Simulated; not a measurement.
# AlGaHO (quartet): trial inputs and their diagnosis

2 inputs are run for AlGaHO (quartet) as typed; the log has to tell whether the result can be used and what must change.

Method: the settings change from run to run; program: unnamed code, Gaussian basis.

23 further runs of the same task are left out: 3 for a known fault of the program, 8 that didn't finish, 12 set aside as unsound or not needed.

## (1) The geometry

The geometry is a PBE0/def2-TZVP stationary point (not a proven minimum) of the parent state, kept for this charge and spin. No spin-orbit coupling is included. The filled d shell of Ga may be among the frozen orbitals whatever the setting's name suggests; the logs give the count.

4 atoms, charge 0, spin multiplicity 4.

Atoms are counted from 1 here; the program's logs count them from 0.

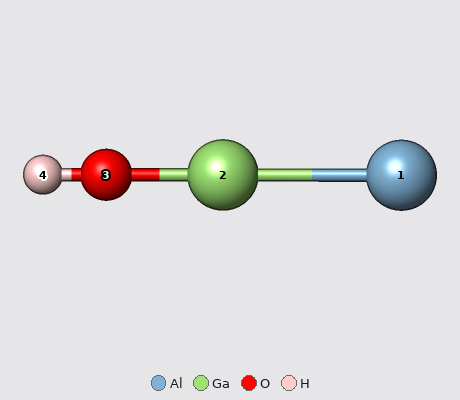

The structure; aluminium light blue, gallium green, oxygen red, hydrogen pink; atoms are numbered from 1 in the order of the file.

As a file:

```xyz
4
charge 0, multiplicity 4
Al    0.0000    0.0000   -3.1271
Ga    0.0000    0.0000   -0.4441
O     0.0000    0.0000    1.3098
H     0.0000    0.0000    2.2614
```

## (2) Input 1

The input, in.yaml:

```yaml
crystal:
  periodic: [false, false, false]
  atoms:
    - {symbol: Al, position_ang: [0.000000, 0.000000, -3.127100]}
    - {symbol: Ga, position_ang: [0.000000, 0.000000, -0.444100]}
    - {symbol: O, position_ang: [0.000000, 0.000000, 1.309800]}
    - {symbol: H, position_ang: [0.000000, 0.000000, 2.261400]}
basis:
  gaussian: {orbitals: cc-pVDZ}
magnetization: {spin_polarized: false, initial_magnetization: 3}
correlation: {method: fic_mrcisd_q, electrons: valence, active_space: {window: {electrons: 5, orbitals: 5}, states: [{multiplicity: 4, weights: [1, 1]}], root: 5}}
scf: {lower_state_search: full}
```

Command:

```bash
> dft run in.yaml --threads 1 --pin off --events-out ev --progress --plain --max-ram 2393MiB
```

The log of the run:

```text
Error: the active space averages no state 5, counted from zero
```

Wall time 0.03 s (1 thread of Arm Neoverse V2, shared host).

What is wrong: The run was refused. The root asked for lies beyond the states averaged. Fix: average more states or name a lower root.

## (3) Input 2

The input, in.yaml:

```yaml
crystal:
  periodic: [false, false, false]
  atoms:
    - {symbol: Al, position_ang: [0.000000, 0.000000, -3.127100]}
    - {symbol: Ga, position_ang: [0.000000, 0.000000, -0.444100]}
    - {symbol: O, position_ang: [0.000000, 0.000000, 1.309800]}
    - {symbol: H, position_ang: [0.000000, 0.000000, 2.261400]}
basis:
  gaussian: {orbitals: def2-TZVPP}
magnetization: {spin_polarized: false, initial_magnetization: 3}
correlation: {method: fci, electrons: all, diis_vectors: 12}
accuracy: high
output: {forces: true}
```

Launched as before.

The log of the run:

```text
Error: "diis_vectors" apply only to coupled cluster; leave them out
```

Wall time 0.03 s (1 thread of Arm Neoverse V2, shared host).

What is wrong: The run was refused. It says: «"diis_vectors" apply only to coupled cluster».

## (4) How the runs ended

| input | level | ended | cause | time |
| --- | --- | --- | --- | --- |
| 1 | MRCISD+Q(5,5)/cc-pVDZ | refused | the root asked for lies beyond the states averaged | 0.03 s |
| 2 | FCI/def2-TZVPP | refused | "diis_vectors" apply only to coupled cluster | 0.03 s |

2 refused.
